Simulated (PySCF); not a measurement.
C$_{4}$H$_{8}$BrClSi

```yaml
atoms:
  - { symbol: Cl, position_ang: [2.5094, 2.1267, -0.7204] }
  - { symbol: Si, position_ang: [2.1249, 0.2853, 0.0060] }
  - { symbol: Br, position_ang: [3.8319, -1.0644, -0.4383] }
  - { symbol: C, position_ang: [0.6004, -0.4719, -0.8352] }
  - { symbol: C, position_ang: [-0.6471, 0.3427, -0.5866] }
  - { symbol: C, position_ang: [-1.3911, 0.1805, 0.7028] }
  - { symbol: C, position_ang: [-1.9886, -0.3244, -0.5770] }
  - { symbol: H, position_ang: [2.0551, 0.3188, 1.4565] }
  - { symbol: H, position_ang: [0.4441, -1.4889, -0.4695] }
  - { symbol: H, position_ang: [0.7701, -0.5539, -1.9140] }
  - { symbol: H, position_ang: [-0.6036, 1.3428, -1.0020] }
  - { symbol: H, position_ang: [-1.0250, -0.5487, 1.4104] }
  - { symbol: H, position_ang: [-1.8267, 1.0522, 1.1668] }
  - { symbol: H, position_ang: [-2.0263, -1.3922, -0.7321] }
  - { symbol: H, position_ang: [-2.8319, 0.2034, -0.9951] }
```

Geometry: GFN2-xTB.

These are results of PySCF, PBE0/def2-SVPD, SCF density, gas phase, not measurements.

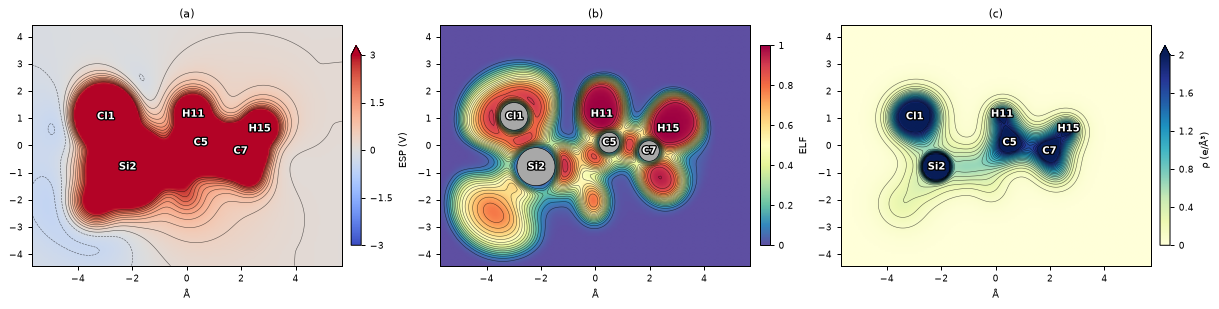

Figure 1. (a) electrostatic potential; (b) ELF; (c) total electron density on the plane of atoms C7, C5 and H11. Grey discs cover the atomic cores in the ELF map.

> What do the fields say about this system?

The plane passes through Cl, Si, C and H nuclei. C–C (1.50 Å): ρ at the midpoint is about 1.6 e/Å³; the ELF peaks at about 0.90 between the atoms; a shared electron pair. Si–Cl (2.02 Å): the density is about 0.93 e/Å³ at the midpoint; the ELF peaks at about 0.90 between the atoms; a shared but strongly polarised pair. C–H (1.08 Å): ρ at the midpoint is about 2 e/Å³; the ELF climbs to about 1 towards the hydrogen, as it does in any bond to H (an ordinary covalent bond to hydrogen). The ELF also peaks beside Br3 and Cl1, away from the bonds: lone-pair regions. In this plane, outside the dense part of the molecule, the potential is most negative (−0.5 V) near Br3, which lies off the plane.

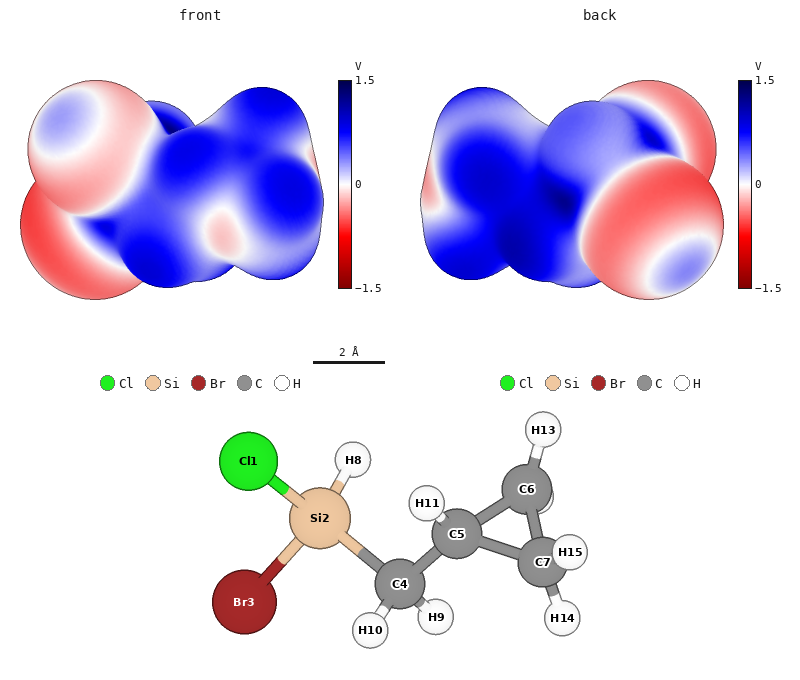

Figure 2. The molecular electrostatic potential painted on the density surface at 0.002 e/bohr³, seen from the front and from behind; the colour scale runs from red (negative) to blue (positive). The bare structure is drawn below in the same view.

> Which sites attract a positive test charge, and which a negative one?

A positive charge is drawn to the negative regions and a negative charge to the positive ones. The most negative region (about −0.6 V) lies over Br3, the most positive (about +1.1 V) over Si2 and H9. Cl1 shows a σ-hole: about +0.3 V at the tip opposite its bond, against about −0.2 V on its flanks. Br3 shows a σ-hole: about +0.3 V at the tip opposite its bond, against about −0.4 V on its flanks.

> How polar is the molecule by this calculation?

Its dipole moment is 2.30 D.

Timing: the TDDFT PBE0/def2-SVPD run behind this (15 atoms in its input) took 65 s on one thread of Arm Neoverse V2, with a peak memory of 0.94 GiB. The host was shared with other jobs.
